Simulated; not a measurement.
Cm

Input file:

```
crystal:
  lattice:
    - [3.4871605835, 0.0, 0.0]
    - [-1.7435802918, 3.0199696524, 0.0]
    - [0.0, 0.0, 11.3328950982]
  atoms:
    - { symbol: Cm, position: [0.0, 0.0, 0.0], spin: 6.33, spin_axis: [0.0, 0.0, 1.0] }
    - { symbol: Cm, position: [0.0, 0.0, 0.5], spin: 6.33, spin_axis: [0.0, 0.0, 1.0] }
    - { symbol: Cm, position: [0.3333333333, 0.6666666667, 0.25], spin: 6.35, spin_axis: [0.0, 0.0, 1.0] }
    - { symbol: Cm, position: [0.6666666667, 0.3333333333, 0.75], spin: 6.35, spin_axis: [0.0, 0.0, 1.0] }
basis:
  ecutwfc: 420
  ecutrho_ratio: 4
kpoints:
  mp_grid: { grid: [12, 12, 4] }
  band_path:
    path:
      - [[0.0, 0.0, 0.0], [0.5, 0.0, 0.0], [0.33333333, 0.33333333, 0.0], [0.0, 0.0, 0.0], [0.0, 0.0, 0.5], [0.5, 0.0, 0.5], [0.33333333, 0.33333333, 0.5], [0.0, 0.0, 0.5]]
      - [[0.5, 0.0, 0.5], [0.5, 0.0, 0.0]]
      - [[0.33333333, 0.33333333, 0.5], [0.33333333, 0.33333333, 0.0]]
    npoints: 10
hamiltonian:
  xc: pbe
scf:
  occupations: { method: gaussian, width: 0.05 }
  lower_state_search: "off"
  n_extra_bands: 84
output:
  forces: true
  stress: true
  eigenvalues: true
  populations: true
  hubbard: { sites: [{ species: Cm, l: f }] }
  dos: { projected: true, de: 0.02, nscf_kmesh: { grid: [18, 18, 6] } }
  bader: false
  write_density: true
  write_potential: true
  elf: true
  volumetric_format: npy
magnetization:
  noncollinear: true
  spin_orbit: true
checkpoint:
  read: start.run
  write: ck
  compress: false
  write_wavefunctions: false
  write_every: 100000
```

Launched as:

```sh
dft run input.yaml --threads 8 --pin off --max-ram 16384MiB --backend cpu --events-out ev --progress --plain --runs-dir out
```

Space group P6₃/mmc; started from the dhcp prototype; the SCF solution may not be the lowest one; no Hubbard U on the f states.

All numbers below come from an electronic-structure code, DFT PBE, spin-orbit coupling, plane waves, PAW.

In a PAW calculation such maps are meaningful between the atoms, not at the nuclei.

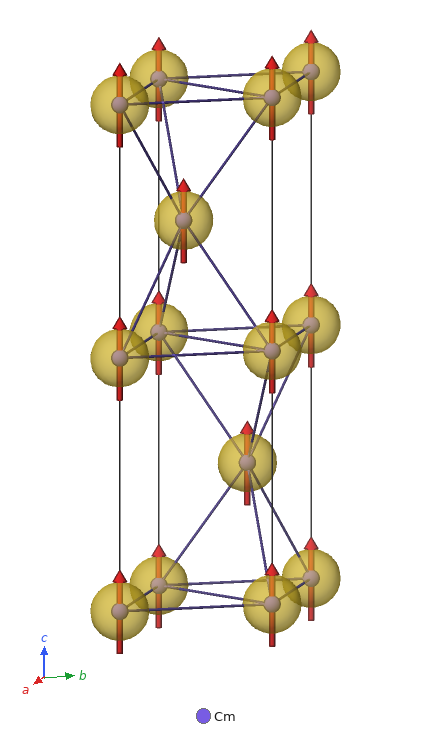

Figure 1. Isosurface of the size of the magnetisation density at 1.5 e/Å³ (yellow), with the spin moments of the magnetic sites as arrows; seen slightly off an axis.

Describe the magnetic structure.

Spin moments: Cm 5.8 μB. All point the same way (ferromagnetic), along [0 0 1] of the cell.

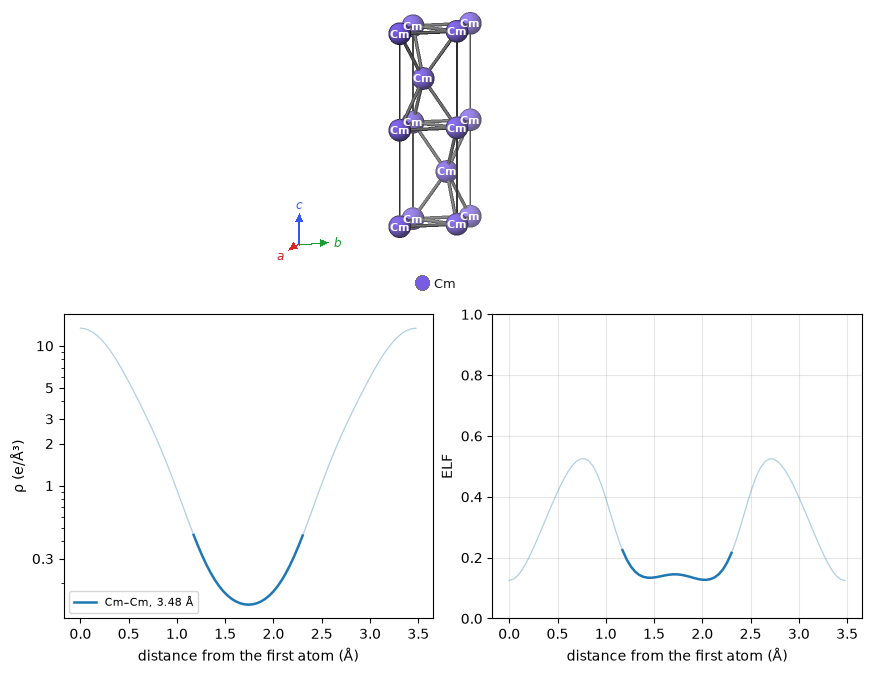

Figure 2. Valence charge density (pseudo) and electron localisation function along straight lines between neighbouring atoms. Thin, pale parts lie inside the atomic spheres. The structure is drawn too.

What can be read from the curves?

Cm–Cm (3.48 Å): the density is about 0.14 e/Å³ at the midpoint; the ELF is about 0.15 at the midpoint (no shared electron pair shows on this line).

Run time: a run of the calculation behind this (4 atoms in its input, 2 SCF iterations) took 2.8 min on 8 threads of Intel Xeon Platinum 8259CL (Skylake/Cascade Lake), with a peak memory of 4.6 GiB. The host was shared, so the time is rough. The program was a development build.
